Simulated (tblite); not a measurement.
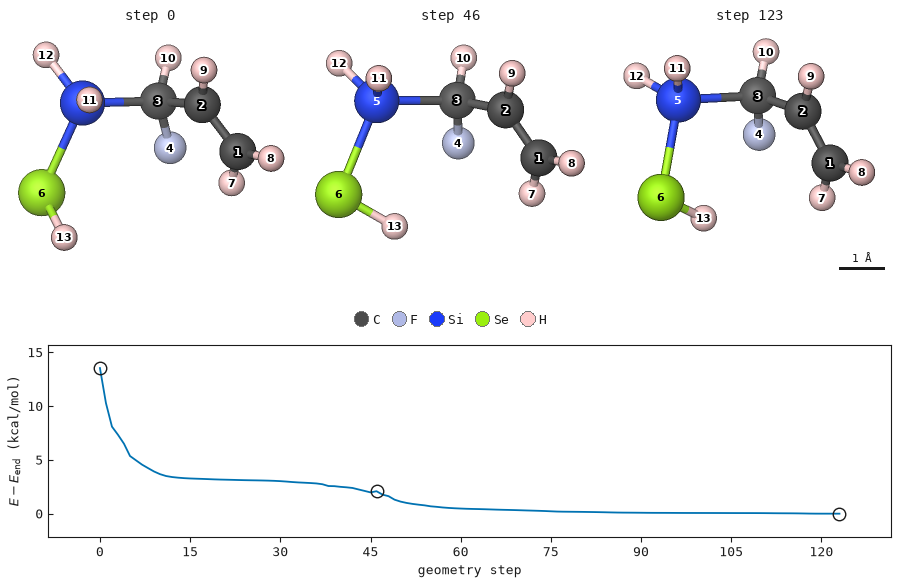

Frames of a relaxation of C3H7FSeSi, marked on the history of the run. The picture is a ball-and-stick view, seen face on.

Theory: GFN2-xTB geometry optimisation, gas phase (tblite 0.8.0). 

### What happens along the run?

H13 moves most after the best rigid fit: 1.36 Å. By element the largest moves are H 1.36 Å, Se 1.16 Å, F 0.42 Å, C 0.32 Å, Si 0.15 Å. Near-neighbour distances that change, for instance: Se6–H13 1.541 → 1.434 Å, C3–Si5 1.859 → 1.935 Å, Si5–Se6 2.293 → 2.266 Å, C3–H10 1.120 → 1.094 Å. Bond angles that change, for instance: Si5–Se6–H13 106.0° → 95.0°, C1–C2–C3 117.2° → 124.8°, C3–C2–H9 120.8° → 113.6°. Among other motions, groups turn about Si5–Se6 by about 110°, C3–Si5 by about 40°. Over 123 geometry steps the energy falls by 13.5 kcal/mol. The run took 1.2 s on 1 thread of Arm Neoverse N1, with other jobs on the host. From step 0 to 46: H13 moves most (1.04 Å), energy −11.5 kcal/mol. From step 46 to 123: Se6 moves most (0.73 Å), energy −2.09 kcal/mol.

```
step  E − E(0), kcal/mol
   0                0.00
   1               -3.26
   2               -5.45
   3               -6.20
   4               -7.04
   5               -8.18
   6               -8.58
   7               -8.98
   8               -9.30
   9               -9.62
  10               -9.87
  16              -10.29
  22              -10.40
  28              -10.47
  34              -10.66
  40              -11.05
  46              -11.45
  52              -12.63
  58              -13.01
  64              -13.13
  69              -13.21
  75              -13.32
  81              -13.38
  87              -13.44
  93              -13.47
  99              -13.48
 105              -13.48
 111              -13.49
 117              -13.52
 123              -13.54
```
